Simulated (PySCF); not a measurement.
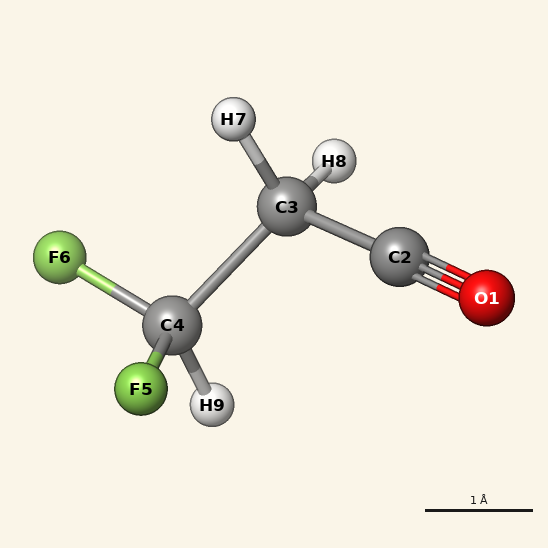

Numbered structure. Charge +1, singlet. The computed structure is the end point of a PBE0-D3(BJ)/def2-SVP optimisation. No frequency run is at hand to confirm it as a minimum.

**How are the neighbours of atom 3 arranged?**

C3 has 4 neighbours (C2 at 1.42, C4 at 1.57, H7 at 1.11, H8 at 1.11 Å); the arrangement is tetrahedral.

**Describe the coordination of atom 4.**

C4 has 4 neighbours (C3 at 1.57, F5 at 1.33, F6 at 1.32, H9 at 1.10 Å); the arrangement is tetrahedral.

**How are the neighbours of atom 2 arranged?**

C2 has 2 neighbours (O1 at 1.12, C3 at 1.42 Å); the arrangement is linear.

**What is the dihedral angle C2–C3–C4–F5?**

47° in size, that is gauche.

The PBE0-D3(BJ)/def2-SVP geometry optimisation behind this (9 atoms in its input) took 23 s of wall time on one thread (processor not recorded).
